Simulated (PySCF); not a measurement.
System: C2H3LaN (charge +3).

Input

```
mol = gto.M(atom='''
La     0.00001     0.00000    -0.62374
N     -0.00003    -0.00000     1.66614
C     -0.00004    -0.00000     2.86256
C     -0.00007    -0.00000     4.27638
H     -1.05163     0.00001     4.65708
H      0.52570    -0.91068     4.65710
H      0.52571     0.91067     4.65710''',
    basis={'La': 'lcecp-1-SVP', 'N': 'def2-SVP', 'C': 'def2-SVP', 'H': 'def2-SVP'},
    ecp={'La': 'lcecp-1-SVP'},
    charge=3, spin=0)
mf = dft.RKS(mol, xc='TPSS')
mf.grids.atom_grid = (75, 302)  # f atoms: at least (60, 302), unpruned
mf = mf.density_fit()  # La AutoAux, N def2-universal-JKFIT, C def2-universal-JKFIT, H def2-universal-JKFIT
mf.conv_tol = 1e-09; mf.max_cycle = 55
mf.kernel(dm0)
```

Command:

```sh
OMP_NUM_THREADS=2 python run.py
```

Core potentials replace the inner electrons of La.

These are results of RKS TPSS, La lcecp-1-SVP with ECP46, N def2-SVP, C def2-SVP, H def2-SVP; non-relativistic Hamiltonian with scalar-relativistic core potentials where named; density fitting in PySCF 2.14.0, not measurements.

Question: Predict the electron density and electron localisation function between the atoms.

Answer: C–N (1.20 Å): the density is about 3.1 e/Å³ at the midpoint; the ELF peaks at about 0.90 between the atoms: a multiple bond.
C–C (1.41 Å): the density is about 1.9 e/Å³ at the midpoint; the ELF peaks at about 0.95 between the atoms, as expected for localised, covalent bonding.
La–N (2.29 Å): ρ is about 0.58 e/Å³ halfway; the ELF peaks at about 0.90 in the valence shell of N, 0.6 Å from its nucleus, and drops to about 0.30 between the two atoms; a closed-shell, largely ionic contact.
C–H (1.12 Å): ρ at the midpoint is about 1.9 e/Å³; the ELF climbs to about 1 towards the hydrogen, as it does in any bond to H: an ordinary covalent bond to hydrogen.

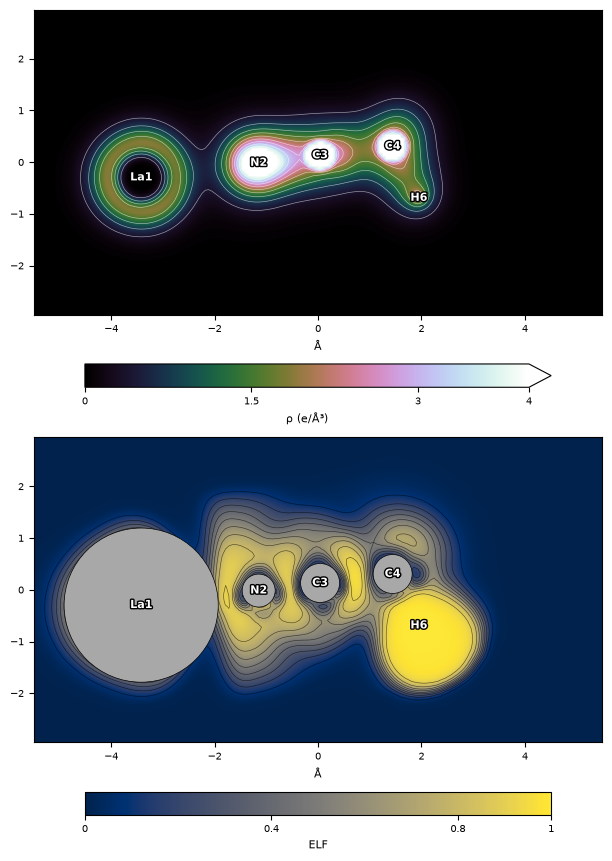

Computed electron density and electron localisation function on the plane of atoms C3, C4 and H6, in this order. Grey discs cover the atomic cores in the ELF map. 

The PySCF run behind this (7 atoms in its input) took 22 s on 2 threads of Arm Neoverse V1. The host was shared, so the time is rough.
